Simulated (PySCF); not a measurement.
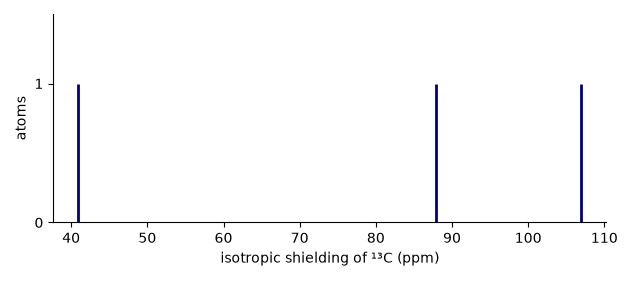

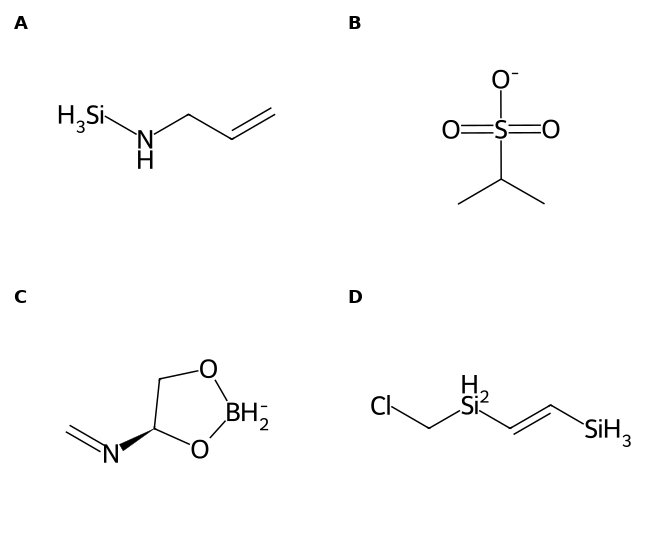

The sticks are computed shieldings of one of the molecules, for one fixed geometry (GFN2-xTB) with near-equal lines merged to their mean. Low shielding means a high chemical shift. Method: GIAO PBE0/pcSseg-1 NMR shielding, non-relativistic, gas phase (PySCF 2.14.0).

### Match the spectrum to a structure.

C, `C=N[C@H]1CO[BH2-]O1`. Its 3 C atoms give lines at 40.9, 87.9, 107.0 ppm.

The geometry is semi-empirical. Around B, Si such bond lengths and angles can be off by a tenth of an ångström or more and by several degrees, and values that hang on the shape move with them.

Run times: 4 timed runs behind this (PBE0/pcSseg-1 NMR shielding; inputs of 14 to 15 atoms) needed 12 to 19 s of wall time each, on one thread (processor not recorded).
